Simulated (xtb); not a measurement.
# One shape, several levels: C3H5S2 (SMILES [CH]1CSCS1)

Wanted: a comparison of 4 runs (GFN-FF, GFN2-xTB, GFN0-xTB, GFN1-xTB) of C3H5S2. 

The results are computed with xtb 6.7.1.

5 further runs of the same task are left out: 2 that didn't finish, 3 set aside as unsound or not needed.

## 1. Starting point

The species is C3H5S2 (10 atoms), meant as a doublet with charge 0. SMILES: `[CH]1CSCS1`. Geometry: relaxed at GFN2-xTB. This is one conformer, not always the lowest.

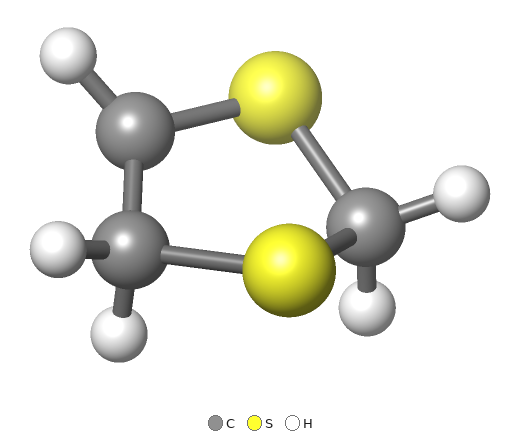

The structure, seen from a chosen angle (carbon grey, sulfur yellow, hydrogen white).

## 2. Energy and gradient at GFN-FF (run 1)

input.xyz reads:

```xyz
10

C     -0.606690     1.035690     0.534510
C     -0.228130    -0.232170     1.146580
S      1.295300    -0.831940     0.248090
C      0.530010    -0.419340    -1.334330
S     -0.400700     1.159990    -1.155510
H     -0.756760     1.943770     1.082320
H     -0.964590    -1.026330     0.995550
H      0.008730    -0.144660     2.204120
H     -0.173530    -1.197350    -1.628790
H      1.296350    -0.287670    -2.092560
```

The run is started by

```
$ xtb --gff --grad --uhf 1 --parallel 1 -- input.xyz > out.txt 2> xtb.err
```

The log of the run:

```text
* xtb version 6.7.1
[...]
         ::                     SUMMARY                     ::
         :::::::::::::::::::::::::::::::::::::::::::::::::::::
         :: total energy              -1.422251409627 Eh    ::
         :: gradient norm              0.062860886079 Eh/a0 ::
         ::.................................................::
         :: bond energy               -1.497144508624 Eh    ::
         :: angle energy               0.003054058738 Eh    ::
         :: torsion energy             0.006191982557 Eh    ::
         :: repulsion energy           0.077789658275 Eh    ::
         :: electrostat energy        -0.005917259551 Eh    ::
         :: dispersion energy         -0.006184957532 Eh    ::
         :: HB energy                  0.000000000000 Eh    ::
         :: XB energy                  0.000000000000 Eh    ::
         :: bonded atm energy         -0.000040383491 Eh    ::
         :: external energy            0.000000000000 Eh    ::
         :: add. restraining           0.000000000000 Eh    ::
         :: total charge              -0.000000000000 e     ::
[...]
molecular dipole:
                 x           y           z       tot (Debye)
 q only:       -0.182      -0.113       0.130       0.636
           -------------------------------------------------
          | TOTAL ENERGY               -1.422251409627 Eh   |
          | GRADIENT NORM               0.062860886079 Eh/α |
           -------------------------------------------------
########################################################################
[WARNING] Runtime exception occurred
-1- gfnff_setup: Could not read topology file.
########################################################################
[...]
```

Standard error:

```text
normal termination of xtb
```

It took 0.021 s on 1 thread of Intel Xeon 6975P-C (Granite Rapids), shared host.

## 3. Energy and gradient at GFN2-xTB (run 2)

xtb.inp reads:

```
$chrg 0
$spin 1
$end
```

input.xyz reads:

```xyz
10

C     -0.60669     1.03569     0.53451
C     -0.22813    -0.23217     1.14658
S      1.29530    -0.83194     0.24809
C      0.53001    -0.41934    -1.33433
S     -0.40070     1.15999    -1.15551
H     -0.75676     1.94377     1.08232
H     -0.96459    -1.02633     0.99555
H      0.00873    -0.14466     2.20412
H     -0.17353    -1.19735    -1.62879
H      1.29635    -0.28767    -2.09256
```

The run is started by

```
$ xtb --input xtb.inp --json --grad --gfn 2 -- input.xyz > input.out
```

The log of the run:

```text
* xtb version 6.7.1
[...]
          :  # basis functions                  37          :
[...]
          :  # electrons                        29          :
[...]
          :  Hamiltonian                  GFN2-xTB          :
[...]
          :  net charge                          0          :
          :  unpaired electrons                  1          :
[...]
   *** convergence criteria satisfied after 11 iterations ***
[...]
         ::                     SUMMARY                     ::
         :::::::::::::::::::::::::::::::::::::::::::::::::::::
         :: total energy             -15.389645120949 Eh    ::
         :: gradient norm              0.000737999342 Eh/a0 ::
         :: HOMO-LUMO gap              2.150118407502 eV    ::
         ::.................................................::
         :: SCC energy               -15.533206596692 Eh    ::
         :: -> isotropic ES            0.003621689189 Eh    ::
         :: -> anisotropic ES          0.001504586623 Eh    ::
         :: -> anisotropic XC          0.010259180254 Eh    ::
         :: -> dispersion             -0.007800136371 Eh    ::
         :: repulsion energy           0.143561475743 Eh    ::
         :: add. restraining           0.000000000000 Eh    ::
         :: total charge               0.000000000000 e     ::
         :::::::::::::::::::::::::::::::::::::::::::::::::::::
[...]
        15        1.0000           -0.3185482              -8.6681 (HOMO)
        16                         -0.2395328              -6.5180 (LUMO)
[...]
     #   Z          covCN         q      C6AA      α(0)
     1   6 C        2.953    -0.046    29.151     8.856
     2   6 C        3.856     0.000    20.543     6.446
     3  16 S        2.170    -0.200   149.566    20.583
     4   6 C        3.788     0.028    20.121     6.389
     5  16 S        2.169    -0.068   143.867    20.188
     6   1 H        0.927     0.048     2.341     2.393
     7   1 H        0.924     0.057     2.231     2.336
     8   1 H        0.925     0.058     2.226     2.333
     9   1 H        0.925     0.058     2.227     2.334
    10   1 H        0.925     0.066     2.135     2.285
[...]
molecular dipole:
                 x           y           z       tot (Debye)
 q only:       -0.388      -0.062      -0.052
   full:       -0.554      -0.139       0.016       1.453
molecular quadrupole (traceless):
[...]
          | TOTAL ENERGY              -15.389645120949 Eh   |
          | GRADIENT NORM               0.000737999342 Eh/α |
          | HOMO-LUMO GAP               2.150118407502 eV   |
           -------------------------------------------------
[...]
```

Standard error:

```text
normal termination of xtb
```

Wall time 0.029 s (1 thread of Intel Xeon 6975P-C (Granite Rapids), shared host).

Run 3 isn't shown in full; the table further down has it.

## 4. Energy and gradient at GFN1-xTB (run 4)

.CHRG reads:

```
0
```

.UHF reads:

```
1
```

input.xyz reads:

```xyz
10

C     -0.60669000     1.03569000     0.53451000
C     -0.22813000    -0.23217000     1.14658000
S      1.29530000    -0.83194000     0.24809000
C      0.53001000    -0.41934000    -1.33433000
S     -0.40070000     1.15999000    -1.15551000
H     -0.75676000     1.94377000     1.08232000
H     -0.96459000    -1.02633000     0.99555000
H      0.00873000    -0.14466000     2.20412000
H     -0.17353000    -1.19735000    -1.62879000
H      1.29635000    -0.28767000    -2.09256000
```

The run is started by

```
$ xtb input.xyz --gfn 1 --json --grad --parallel 1 > out.txt
```

The log of the run:

```text
* xtb version 6.7.1
[...]
          :  # basis functions                  42          :
[...]
          :  # electrons                        29          :
[...]
          :  Hamiltonian                  GFN1-xTB          :
[...]
          :  net charge                          0          :
          :  unpaired electrons                  1          :
[...]
   *** convergence criteria satisfied after 10 iterations ***
[...]
         ::                     SUMMARY                     ::
         :::::::::::::::::::::::::::::::::::::::::::::::::::::
         :: total energy             -16.355889981484 Eh    ::
         :: gradient norm              0.022343343798 Eh/a0 ::
         :: HOMO-LUMO gap              2.886709328992 eV    ::
         ::.................................................::
         :: SCC energy               -16.492437275276 Eh    ::
         :: -> electrostatic           0.005175167433 Eh    ::
         :: repulsion energy           0.140940645433 Eh    ::
         :: dispersion energy         -0.004393351640 Eh    ::
         :: halogen bond corr.         0.000000000000 Eh    ::
         :: add. restraining           0.000000000000 Eh    ::
         :: total charge               0.000000000000 e     ::
         :::::::::::::::::::::::::::::::::::::::::::::::::::::
[...]
        15        1.0000           -0.3225057              -8.7758 (HOMO)
        16                         -0.2164211              -5.8891 (LUMO)
[...]
     #   Z sym  total        # sym  WBO       # sym  WBO       # sym  WBO
 ---------------------------------------------------------------------------
     1   6 C    3.541 --     5 S    1.352     2 C    1.099     6 H    0.976
     2   6 C    3.987 --     1 C    1.099     8 H    0.975     7 H    0.964
                             3 S    0.912
     3  16 S    2.065 --     4 C    1.003     2 C    0.912
     4   6 C    3.976 --     3 S    1.003     9 H    0.988    10 H    0.984
                             5 S    0.952
     5  16 S    2.417 --     1 C    1.352     4 C    0.952
     6   1 H    1.005 --     1 C    0.976
     7   1 H    1.020 --     2 C    0.964
     8   1 H    1.010 --     2 C    0.975
     9   1 H    1.023 --     4 C    0.988
    10   1 H    1.015 --     4 C    0.984
 ---------------------------------------------------------------------------
[...]
          | TOTAL ENERGY              -16.355889981484 Eh   |
          | GRADIENT NORM               0.022343343798 Eh/α |
          | HOMO-LUMO GAP               2.886709328992 eV   |
           -------------------------------------------------
[...]
```

Standard error:

```text
normal termination of xtb
```

Wall time 0.029 s (1 thread of Intel Xeon 6975P-C (Granite Rapids), shared host).

## 5. The series

```tsv
run	level	energy (Eh)	dipole moment (D)	dispersion energy (kJ/mol)	largest force (eV/Å)	wall time
1	GFN-FF	-1.422251	0.64	-16.24	1.841	0.021 s
2	GFN2-xTB	-15.389645	1.45	-20.48	0.021	0.029 s
3	GFN0-xTB	-15.547497	1.68	-8.42	0.980	0.029 s
4	GFN1-xTB	-16.355890	0.71	-11.53	0.749	0.029 s
```

## 6. Results

| quantity | value |
| --- | --- |
| run 4: total energy | -16.35589 Eh |
| run 4: dipole moment | 0.71 D |
| run 4: HOMO energy (partly filled) | -8.78 eV |
| run 4: LUMO energy | -5.89 eV |
| run 4: dispersion energy | -11.53 kJ/mol |
| run 4: largest force on an atom | 0.749 eV/Å |

What this shows: The dipole moment (its size) runs from 0.64 D (GFN-FF) to 1.68 D (GFN0-xTB). Force-field and semi-empirical energies have zeros of their own, so their totals don't compare. All runs together took 0.11 s, the longest 0.029 s.
